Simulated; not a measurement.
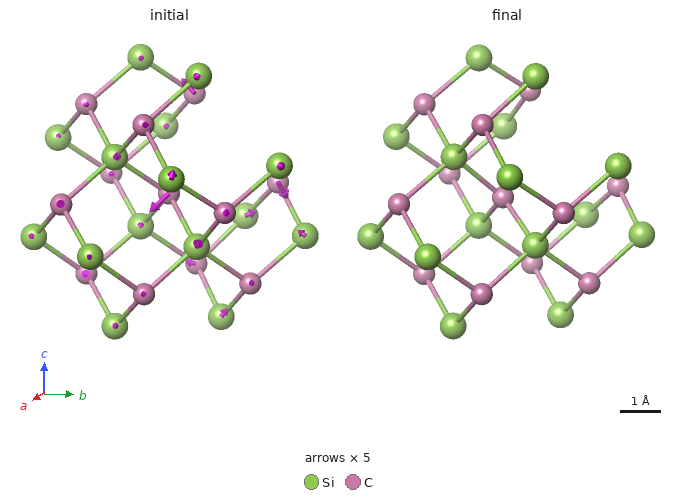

The structure of a defect cell of composition Si$_{31}$C$_{31}$ before (left) and after (right) a relaxation, at one scale. The purple arrows give the displacements, magnified 5 times.

A ball-and-stick model of the atoms within 4.2 Å of the atom that moves most (axes of the cell of the calculation), seen slightly off an axis.

The atoms of the start lie slightly off their symmetric places, so part of the fall in energy undoes that.

All numbers below come from DFT, PBEsol, PAW, plane waves. (plane-wave cutoff 420 eV; k-point mesh 1 × 1 × 1; mesh shifted by (0.25, 0.25, 0.25); no spin polarisation; atoms relaxed in a fixed cell; force threshold 0.03 eV/Å; at most 80 steps)

What changed between the two?

A C atom moves most: 0.14 Å along [1 −1 −1]. By element the largest moves are C 0.14 Å, Si 0.07 Å. The lattice vectors keep their values. Near-neighbour distances that change, for instance: C–Si 1.791 → 1.887 Å, C–Si 1.917 → 1.821 Å, C–Si 1.900 → 1.828 Å, C–Si 1.817 → 1.885 Å. Bond angles that change, for instance: Si–C–Si 108.0° → 113.6°, C–Si–C 108.3° → 112.9°, C–Si–C 110.6° → 106.1°. After 4 geometry steps the energy has fallen by 1.639 eV per cell of the calculation. Largest force component: 2.3 eV/Å at the start, 0.01 eV/Å at the end. Cost: 6.1 s on 1 × NVIDIA H100 80GB HBM3 with 4 threads of AMD EPYC 7R13 Processor, peak memory 1.3 GiB.
